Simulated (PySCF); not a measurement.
**Run report: AlB2H2F, geometry relaxation (part 1 of 2)**

System: AlB2H2F.
Method: RKS PBE-D4/def2-SVP, density fitting (PySCF 2.14.0).

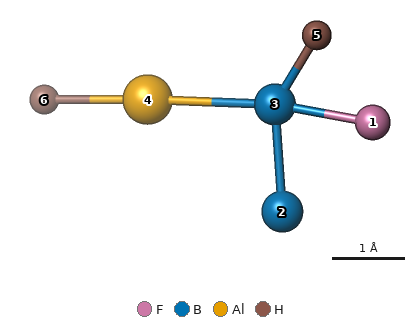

Figure 1. The starting structure (ball-and-stick view, seen at a tilt; atoms are numbered from 1 in the order of the input). Sticks mark near contacts. Bond lengths as drawn: Al–B 1.95 Å, Al–H 1.59 Å, B–B 1.51 Å, B–F 1.44 Å and B–H 1.19 Å.

Key numbers:

```json
{"quantity": "outcome", "value": "converged"}
{"quantity": "total energy", "value": "−10683.8792 eV"}
{"quantity": "largest force (length of the vector) at the end", "value": "0.028 eV/Å"}
{"quantity": "hardware", "value": "2 threads of AMD EPYC, 23 GiB of memory available, shared host"}
{"quantity": "wall time", "value": "3.7 min (CPU time 7.2 min)"}
{"quantity": "peak memory", "value": "0.71 GiB"}
```

Input:
```python
import json, numpy as np
from pyscf import gto, scf, dft, mp, cc
EV, BOHR = 27.211386245988, 0.529177210903
mol = gto.M(atom="""
F 1.931803 -1.053981 -0.011227
B 0.192216 -1.143468 0.569368
B 0.921117 -0.038247 -0.154043
Al -0.690322 1.024176 -0.452271
H 1.998412 0.304643 -0.516933
H -2.028713 1.845986 -0.670103
""", basis="def2-svp", charge=0, spin=0, max_memory=4335, verbose=0)
def mean_field(mol, dm=None):
    mf = dft.RKS(mol, xc="pbe").density_fit()
    mf.conv_tol = 1e-9; mf.grids.level = 4
    mf.kernel(dm0=dm)
    if not mf.converged: mf = mf.newton().run(mf.mo_coeff, mf.mo_occ)
    assert mf.converged
    return mf
def d4(mol):
    from pyscf.dispersion.dftd4 import DFTD4Dispersion
    real = gto.M(atom=[(mol.atom_pure_symbol(i), mol.atom_coord(i)) for i in range(6)], unit='B', charge=mol.charge, spin=None, basis='def2-svp', verbose=0)
    r = DFTD4Dispersion(real, xc="pbe", atm=True).get_dispersion(grad=True); return r["energy"], r["gradient"]
def energy_and_gradient(mol, dm=None):
    mf = mean_field(mol, dm); e, g = d4(mol)
    return mf, (mf.e_tot + e) * EV, (mf.nuc_grad_method().kernel()[:6] + g) * EV / BOHR
out = {}
# rational-function steps on a BFGS-updated Hessian; the first Hessian (eV/A^2) comes from GFN2-xTB
H = np.load("h0.npy"); x = mol.atom_coords(unit="A").ravel(); dm = old = None; trust = 0.2; steps = []
for it in range(90):
    mol.set_geom_(x.reshape(-1, 3), unit="A"); mf, e, g = energy_and_gradient(mol, dm); g = g.ravel(); dm = mf.make_rdm1()
    print(f"relax step {it + 1}: E = {e:.6f} eV, largest force component {abs(g).max():.4f} eV/A", flush=True); steps.append([e, x.reshape(-1, 3).tolist(), (-g).reshape(-1, 3).tolist()])
    if abs(g).max() < 0.03: out['converged'] = True; break
    if old is not None:
        s, z = x - old[0], g - old[1]
        if s @ z > 1e-8: H = H + np.outer(z, z) / (s @ z) - np.outer(H @ s, H @ s) / (s @ H @ s)
        trust = max(0.03, trust / 2) if e > old[2] + 1e-4 else min(0.35, trust * 1.3)
    w, V = np.linalg.eigh(H); w = np.maximum(abs(w), 0.08); f = V.T @ g; M = np.diag(np.append(w, 0.0)); M[-1, :-1] = M[:-1, -1] = f
    dx = V @ (-f / (w - np.linalg.eigvalsh(M)[0])); big = np.linalg.norm(dx.reshape(-1, 3), axis=1).max(); dx *= min(1, trust / big)
    old = (x, g, e); x = x + dx
out.update(energy=e, forces=steps[-1][2], positions=steps[-1][1], steps=steps)
out['s2'] = mf.spin_square()[0]; out['nelec'] = mol.nelec
print(f"Total energy {out['energy']:.6f} eV, <S^2> {out['s2']:.4f}")
json.dump(out, open("out.json", "w"), default=float)
```

Run as:
```bash
OMP_NUM_THREADS=2 python run.py
```

What the program printed:
```
relax step 1: E = -10677.708293 eV, largest force component 5.0010 eV/A
relax step 2: E = -10679.577413 eV, largest force component 2.9992 eV/A
relax step 3: E = -10681.065329 eV, largest force component 1.4194 eV/A
relax step 4: E = -10681.296343 eV, largest force component 1.8050 eV/A
relax step 5: E = -10681.602530 eV, largest force component 1.5087 eV/A
relax step 6: E = -10681.664514 eV, largest force component 2.0990 eV/A
relax step 7: E = -10681.737068 eV, largest force component 3.5555 eV/A
relax step 8: E = -10681.890608 eV, largest force component 2.5674 eV/A
relax step 9: E = -10681.928060 eV, largest force component 1.8501 eV/A
relax step 10: E = -10681.964903 eV, largest force component 1.5981 eV/A
relax step 11: E = -10682.152375 eV, largest force component 1.5683 eV/A
relax step 12: E = -10682.050505 eV, largest force component 1.1536 eV/A
relax step 13: E = -10682.222811 eV, largest force component 1.6217 eV/A
relax step 14: E = -10682.183295 eV, largest force component 1.6490 eV/A
relax step 15: E = -10682.292735 eV, largest force component 0.7544 eV/A
relax step 16: E = -10682.308753 eV, largest force component 0.5171 eV/A
relax step 17: E = -10682.318356 eV, largest force component 0.6899 eV/A
relax step 18: E = -10682.333734 eV, largest force component 0.5666 eV/A
relax step 19: E = -10682.359643 eV, largest force component 0.6008 eV/A
relax step 20: E = -10682.379808 eV, largest force component 0.3440 eV/A
relax step 21: E = -10682.398690 eV, largest force component 0.5080 eV/A
relax step 22: E = -10682.413150 eV, largest force component 0.4754 eV/A
relax step 23: E = -10682.423835 eV, largest force component 0.5631 eV/A
relax step 24: E = -10682.449130 eV, largest force component 0.6113 eV/A
relax step 25: E = -10682.463896 eV, largest force component 0.8274 eV/A
relax step 26: E = -10682.529202 eV, largest force component 0.8446 eV/A
relax step 27: E = -10682.704829 eV, largest force component 1.4698 eV/A
relax step 28: E = -10682.777098 eV, largest force component 3.2312 eV/A
relax step 29: E = -10682.294206 eV, largest force component 4.2894 eV/A
relax step 30: E = -10682.808262 eV, largest force component 3.1440 eV/A
relax step 31: E = -10682.796885 eV, largest force component 3.2789 eV/A
relax step 32: E = -10683.047054 eV, largest force component 2.9101 eV/A
relax step 33: E = -10683.259484 eV, largest force component 1.7485 eV/A
relax step 34: E = -10683.395718 eV, largest force component 1.3763 eV/A
relax step 35: E = -10683.462514 eV, largest force component 1.0733 eV/A
relax step 36: E = -10683.527386 eV, largest force component 1.0793 eV/A
relax step 37: E = -10683.575333 eV, largest force component 0.2996 eV/A
relax step 38: E = -10683.599872 eV, largest force component 0.3287 eV/A
relax step 39: E = -10683.644998 eV, largest force component 0.8470 eV/A
relax step 40: E = -10683.698728 eV, largest force component 1.1764 eV/A
relax step 41: E = -10683.773599 eV, largest force component 0.5518 eV/A
relax step 42: E = -10683.809493 eV, largest force component 0.1815 eV/A
relax step 43: E = -10683.825377 eV, largest force component 0.3788 eV/A
relax step 44: E = -10683.825637 eV, largest force component 0.5216 eV/A
relax step 45: E = -10683.835226 eV, largest force component 0.4904 eV/A
relax step 46: E = -10683.828299 eV, largest force component 0.3696 eV/A
relax step 47: E = -10683.845043 eV, largest force component 0.0827 eV/A
relax step 48: E = -10683.846772 eV, largest force component 0.0842 eV/A
relax step 49: E = -10683.852161 eV, largest force component 0.1305 eV/A
relax step 50: E = -10683.855766 eV, largest force component 0.1417 eV/A
relax step 51: E = -10683.859918 eV, largest force component 0.1431 eV/A
relax step 52: E = -10683.864275 eV, largest force component 0.1496 eV/A
relax step 53: E = -10683.872510 eV, largest force component 0.0974 eV/A
relax step 54: E = -10683.874559 eV, largest force component 0.1203 eV/A
relax step 55: E = -10683.876731 eV, largest force component 0.0984 eV/A
relax step 56: E = -10683.877200 eV, largest force component 0.1091 eV/A
relax step 57: E = -10683.877486 eV, largest force component 0.0366 eV/A
relax step 58: E = -10683.877806 eV, largest force component 0.0475 eV/A
relax step 59: E = -10683.878092 eV, largest force component 0.0480 eV/A
relax step 60: E = -10683.878468 eV, largest force component 0.0492 eV/A
relax step 61: E = -10683.878909 eV, largest force component 0.0451 eV/A
relax step 62: E = -10683.879217 eV, largest force component 0.0237 eV/A
```

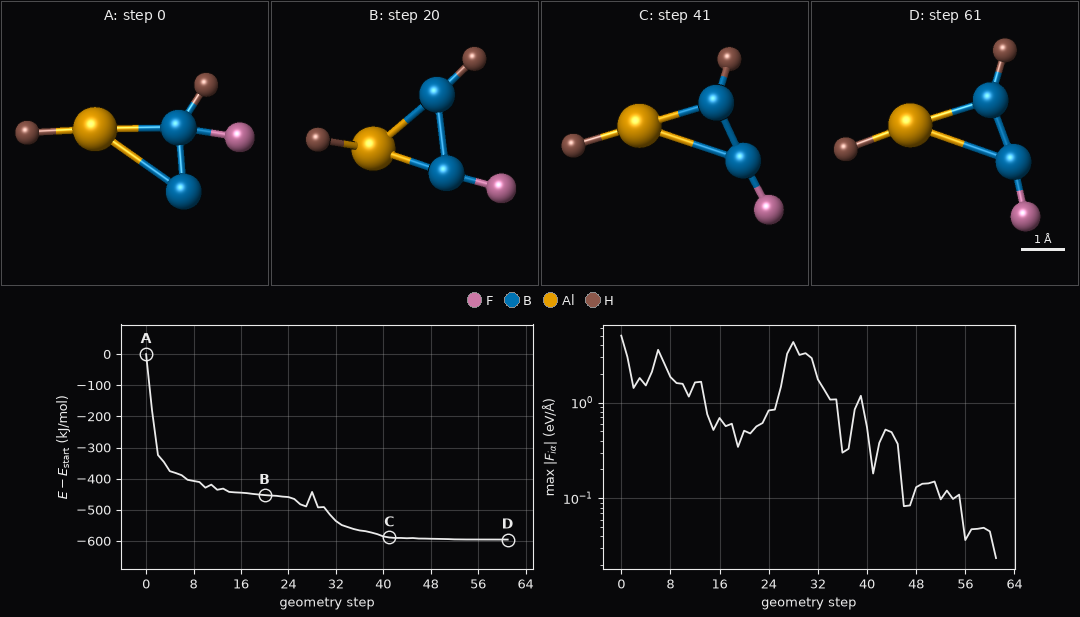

Figure 2. Frames of the relaxation (ball-and-stick view, seen on its broad side) above the curves, on which the letters mark them (the first geometry is step 0 here and step 1 in the log).

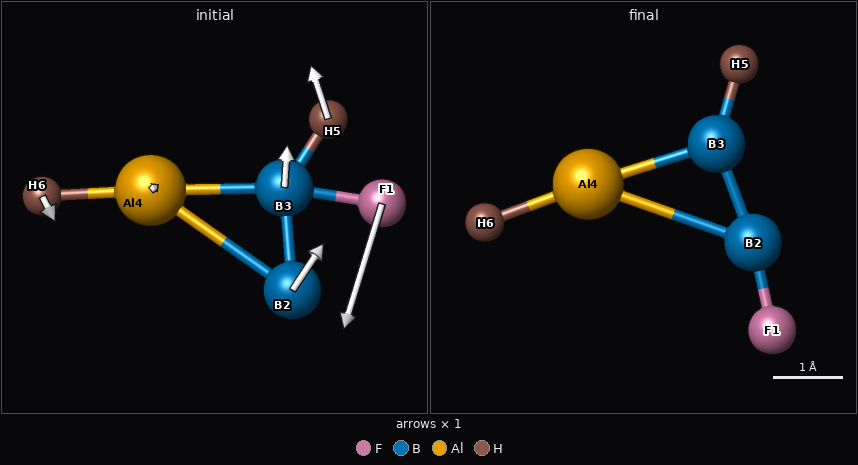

Figure 3. Before (left) and after (right) the relaxation, at one scale (ball-and-stick view, seen on its broad side). The white arrows give the displacements, at true length. The energy falls by 595.4 kJ/mol in 61 geometry steps. Largest force component: 5 eV/Å at the start, 0.024 eV/Å at the end. The largest move after the best rigid fit is that of F1, 1.93 Å. Largest moves by element: F 1.93 Å, B 0.86 Å, H 0.84 Å, Al 0.15 Å. Among the contacts that change: F1–B3 1.440 → 2.827 Å, F1–B2 1.836 → 1.305 Å, B3–H5 1.187 → 1.209 Å, B2–B3 1.509 → 1.530 Å. New bonds form: F1–B2 (1.84 → 1.30 Å). Bonds break: F1–B3 (1.44 → 2.83 Å). Among the angles that change: B3–Al4–H6 178.0° → 175.6°. (Atoms are counted from 1 in the order of the input.)

```
Total energy -10683.879217 eV, <S^2> 0.0000
```

Trajectory as extended XYZ (Å, eV, eV/Å), 62 frames, from step=1 to step=62:
```
6
Properties=species:S:1:pos:R:3:forces:R:3 step=1 energy=-10677.70829
F     1.9318   -1.0540   -0.0112    0.3166  -5.0010   1.5563
B     0.1922   -1.1435    0.5694   -2.6284  -2.9044   2.0049
B     0.9211   -0.0382   -0.1540    1.2768   4.7851  -2.1085
Al   -0.6903    1.0242   -0.4523    0.7087  -1.0771  -0.0066
H     1.9984    0.3046   -0.5169    0.3957   4.2034  -1.6301
H    -2.0287    1.8460   -0.6701   -0.0709  -0.0041   0.1834
6
Properties=species:S:1:pos:R:3:forces:R:3 step=2 energy=-10679.57741
F     1.8092   -1.1458    0.0812   -0.6256  -2.9992   1.0784
B     0.1183   -1.1468    0.5698   -1.2265   0.0026   0.2373
B     1.0090    0.0016   -0.2075    2.0096   1.9892  -0.8373
Al   -0.6600    0.9189   -0.4690   -0.4739  -1.0688   0.1518
H     2.0271    0.4877   -0.5923    0.0430   2.2560  -0.8544
H    -1.9795    1.8241   -0.6177    0.2744  -0.1792   0.2236
6
Properties=species:S:1:pos:R:3:forces:R:3 step=3 energy=-10681.06533
F     1.6458   -1.2941    0.2187   -1.2185  -0.0013   0.0659
B    -0.0091   -1.0237    0.5392    0.7360   1.4194  -0.9121
B     1.1936    0.0581   -0.2952   -0.7038  -1.0509   0.9605
Al   -0.6820    0.7355   -0.4314   -0.7017  -0.8578   0.3391
H     2.0921    0.6558   -0.6920    1.2503   0.9652  -0.6221
H    -1.9157    1.8080   -0.5748    0.6380  -0.4736   0.1683
6
Properties=species:S:1:pos:R:3:forces:R:3 step=4 energy=-10681.29634
F     1.5845   -1.2243    0.2226    1.0817  -1.1862   0.1691
B     0.0914   -1.0030    0.4803    1.1024   0.8947  -0.4415
B     1.2755    0.1316   -0.3634   -1.8050   0.8976   0.2384
Al   -0.8249    0.4622   -0.2931   -0.4454   0.7902  -0.4882
H     2.1201    0.9322   -0.8189   -0.2871  -0.9754   0.4204
H    -1.9220    1.6418   -0.4633    0.3520  -0.4206   0.1021
6
Properties=species:S:1:pos:R:3:forces:R:3 step=5 energy=-10681.60253
F     1.5719   -1.2578    0.2975    0.3262  -0.5205  -0.1231
B     0.1855   -0.8789    0.6463    0.1432   1.5087  -0.8854
B     1.2055    0.1768   -0.3877   -0.9363   0.2396   0.5653
Al   -0.8503    0.4769   -0.4137    0.6047  -1.1413   0.1970
H     2.1132    0.8108   -0.8828    0.1193  -0.4027   0.1592
H    -1.9025    1.6136   -0.4953   -0.2582   0.3171   0.0875
6
Properties=species:S:1:pos:R:3:forces:R:3 step=6 energy=-10681.66451
F     1.5104   -1.4242    0.2992   -1.9914   0.6651   0.0025
B     0.1417   -0.8076    0.5085    2.0844  -0.8492   0.2444
B     1.1079    0.2444   -0.4127    1.0589  -0.2364   0.3542
Al   -0.8815    0.4243   -0.5176   -2.0990   1.2067  -0.3368
H     2.1777    0.6271   -0.7586    0.3811   0.2300  -0.1439
H    -1.7361    1.8794   -0.3539    0.5656  -1.0158  -0.1207
6
Properties=species:S:1:pos:R:3:forces:R:3 step=7 energy=-10681.73707
F     1.5322   -1.3768    0.3598    2.1536  -2.2367  -0.2778
B     0.3944   -0.7712    0.5083   -3.5555   1.2619   0.9457
B     1.1001    0.4355   -0.3588   -0.1901   1.3582  -1.2135
Al   -1.0629    0.2194   -0.5489    0.6715   0.4012   0.5287
H     2.1665    0.6699   -0.8352    0.4284   0.3597   0.0294
H    -1.8117    1.7673   -0.3600    0.4908  -1.1452  -0.0115
6
Properties=species:S:1:pos:R:3:forces:R:3 step=8 energy=-10681.89061
F     1.4090   -1.4504    0.3951   -0.9837   0.6469   0.4011
B     0.3562   -0.5435    0.6510    0.9975  -0.9210  -0.2296
B     1.1408    0.4610   -0.4919    0.4557   0.2983  -0.2077
Al   -1.0147    0.3305   -0.4412    1.8583  -2.5571  -0.0803
H     2.2830    0.6707   -0.9009   -0.4932  -0.0337   0.0888
H    -1.8569    1.4759   -0.4467   -1.8337   2.5674   0.0276
6
Properties=species:S:1:pos:R:3:forces:R:3 step=9 energy=-10681.92806
F     1.4301   -1.4587    0.4137   -1.3428   1.0683   0.8311
B     0.3717   -0.5340    0.7715    1.2476  -0.7897  -1.8501
B     1.1307    0.4080   -0.5430   -0.5562  -0.1889   0.6529
Al   -1.0387    0.2062   -0.5549    0.2643   0.6761   0.6527
H     2.2580    0.6325   -0.9116    0.0313   0.0037  -0.1707
H    -1.8341    1.6900   -0.4102    0.3557  -0.7704  -0.1158
6
Properties=species:S:1:pos:R:3:forces:R:3 step=10 energy=-10681.96490
F     1.4082   -1.4514    0.4560    1.2712  -1.5981   0.0906
B     0.3200   -0.7210    0.4803   -0.7824   0.4490   0.9966
B     1.1380    0.4353   -0.4584   -0.4290   0.6375  -0.3826
Al   -0.9709    0.2500   -0.5026   -1.2806   1.5308  -0.6332
H     2.2587    0.6703   -0.7697    0.5095   0.1949  -0.1021
H    -1.8363    1.7604   -0.4398    0.7112  -1.2151   0.0305
6
Properties=species:S:1:pos:R:3:forces:R:3 step=11 energy=-10682.15237
F     1.3441   -1.4688    0.6465   -0.0090  -0.1465   0.0646
B     0.3963   -0.5275    0.5954   -0.7391  -0.7958   0.8960
B     1.1255    0.5599   -0.4476    1.3985   0.6403  -1.5683
Al   -1.0121    0.2079   -0.6095    0.4884  -0.0232   0.1138
H     2.3247    0.6172   -0.8634   -1.0457   0.2080   0.4653
H    -1.8606    1.5543   -0.5559   -0.0928   0.1169   0.0302
6
Properties=species:S:1:pos:R:3:forces:R:3 step=12 energy=-10682.05050
F     1.2938   -1.5038    0.5701   -0.4211   0.5217   0.4547
B     0.3484   -0.5241    0.6519    0.4137  -0.7562  -0.8133
B     1.1269    0.4329   -0.6479    0.8946   0.7962   0.6993
Al   -0.9746    0.2729   -0.6218    0.5798  -1.1536   0.0666
H     2.3498    0.7371   -0.6731   -0.9015  -0.4589  -0.4286
H    -1.8253    1.5272   -0.5115   -0.5660   1.0521   0.0200
6
Properties=species:S:1:pos:R:3:forces:R:3 step=13 energy=-10682.22281
F     1.3318   -1.4637    0.6317    0.0765  -0.3608   0.2829
B     0.3257   -0.5758    0.6415    0.2180   0.0771  -0.2047
B     1.1699    0.4678   -0.5090   -1.6217   0.0672   0.2986
Al   -0.9575    0.2373   -0.6163    0.0484   0.0366  -0.0613
H     2.2685    0.6916   -0.8130    1.2493   0.1641  -0.3285
H    -1.8201    1.5854   -0.5673    0.0306   0.0164   0.0127
6
Properties=species:S:1:pos:R:3:forces:R:3 step=14 energy=-10682.18330
F     1.2006   -1.5577    0.7755   -0.5927   0.6808  -0.1052
B     0.3091   -0.5605    0.5653    0.4831  -1.4567   1.1288
B     1.1142    0.5364   -0.4814    1.6490   0.2864  -0.9772
Al   -0.9574    0.2137   -0.6888   -0.7040   1.0180  -0.4091
H     2.3595    0.5912   -0.7540   -1.1869   0.1662   0.3109
H    -1.7040    1.7205   -0.6485    0.3516  -0.6956   0.0515
6
Properties=species:S:1:pos:R:3:forces:R:3 step=15 energy=-10682.29274
F     1.2120   -1.5102    0.7694    0.5877  -0.6220   0.3338
B     0.3427   -0.5384    0.6455   -0.7544   0.1544   0.0108
B     1.1296    0.5241   -0.5096    0.7104   0.3823  -0.6154
Al   -0.9426    0.2187   -0.6875   -0.0543   0.1565   0.0366
H     2.3254    0.6342   -0.8172   -0.5176  -0.0257   0.1901
H    -1.7445    1.6153   -0.6332    0.0293  -0.0444   0.0439
6
Properties=species:S:1:pos:R:3:forces:R:3 step=16 energy=-10682.30875
F     1.2471   -1.4801    0.8429   -0.5171   0.3527   0.0366
B     0.2899   -0.5537    0.6276    0.2662  -0.4878  -0.0731
B     1.1518    0.4992   -0.5082   -0.3076   0.2434  -0.1479
Al   -0.9449    0.1969   -0.7753    0.3804  -0.1433   0.2159
H     2.3282    0.6987   -0.6841    0.1591   0.0067  -0.0587
H    -1.7472    1.5857   -0.7367    0.0198   0.0273   0.0264
6
Properties=species:S:1:pos:R:3:forces:R:3 step=17 energy=-10682.31836
F     1.1591   -1.5514    0.8031   -0.2009   0.3437   0.1873
B     0.2936   -0.5441    0.6316    0.4909  -0.6899   0.0795
B     1.1520    0.4986   -0.5530   -0.1682   0.1359   0.0391
Al   -0.9116    0.2511   -0.7000   -0.3698   0.1056  -0.2659
H     2.3223    0.6445   -0.7815    0.2751  -0.0196  -0.0729
H    -1.6837    1.6465   -0.6402   -0.0266   0.1240   0.0332
6
Properties=species:S:1:pos:R:3:forces:R:3 step=18 energy=-10682.33373
F     1.1592   -1.5183    0.8741    0.4900  -0.4306   0.2814
B     0.3279   -0.5593    0.5698   -0.5113   0.0428   0.1535
B     1.1334    0.5528   -0.5758    0.5169   0.2110  -0.2395
Al   -0.9321    0.1885   -0.7642   -0.0140   0.3011  -0.2275
H     2.3623    0.6752   -0.7059   -0.5666  -0.0263  -0.0166
H    -1.7126    1.6012   -0.6398    0.0854  -0.0984   0.0485
6
Properties=species:S:1:pos:R:3:forces:R:3 step=19 energy=-10682.35964
F     1.0999   -1.5136    1.0179   -0.2469   0.3407  -0.0447
B     0.2661   -0.5637    0.6095   -0.0163  -0.4105   0.0403
B     1.1357    0.5338   -0.5332    0.6008   0.2187  -0.3308
Al   -0.8797    0.1933   -0.8810    0.0614   0.0455   0.1484
H     2.3565    0.6612   -0.6874   -0.4544  -0.0714   0.1209
H    -1.6342    1.6240   -0.7684    0.0560  -0.1231   0.0658
6
Properties=species:S:1:pos:R:3:forces:R:3 step=20 energy=-10682.37981
F     1.1182   -1.5099    0.9710   -0.1767   0.1515   0.0257
B     0.2592   -0.5903    0.5599    0.1852  -0.3440   0.1075
B     1.1538    0.5288   -0.5665   -0.0790   0.2712  -0.1695
Al   -0.8665    0.2176   -0.8858   -0.0848   0.1195   0.0044
H     2.3489    0.6801   -0.7031    0.0595  -0.0806   0.0354
H    -1.6597    1.6070   -0.6194    0.0968  -0.1173  -0.0046
6
Properties=species:S:1:pos:R:3:forces:R:3 step=21 energy=-10682.39869
F     1.0770   -1.5061    1.0390   -0.2748   0.3881  -0.1207
B     0.2686   -0.5867    0.5323    0.3460  -0.5080   0.2389
B     1.1574    0.5658   -0.6095   -0.2339   0.0834  -0.0495
Al   -0.8499    0.2050   -0.9299    0.0444   0.1184  -0.0874
H     2.3598    0.6874   -0.6967    0.0934  -0.0554   0.0003
H    -1.6422    1.5695   -0.5913    0.0251  -0.0270   0.0191
6
Properties=species:S:1:pos:R:3:forces:R:3 step=22 energy=-10682.41315
F     0.9865   -1.5014    1.1376   -0.2936   0.4571  -0.1966
B     0.2671   -0.6179    0.4760    0.4450  -0.3351   0.0792
B     1.1467    0.6136   -0.6893    0.3843  -0.0553   0.2628
Al   -0.7872    0.2228   -1.0393   -0.4754   0.3789  -0.0051
H     2.3729    0.6749   -0.6991   -0.2312  -0.0787  -0.0407
H    -1.5911    1.5435   -0.4478    0.1695  -0.3679  -0.0995
```
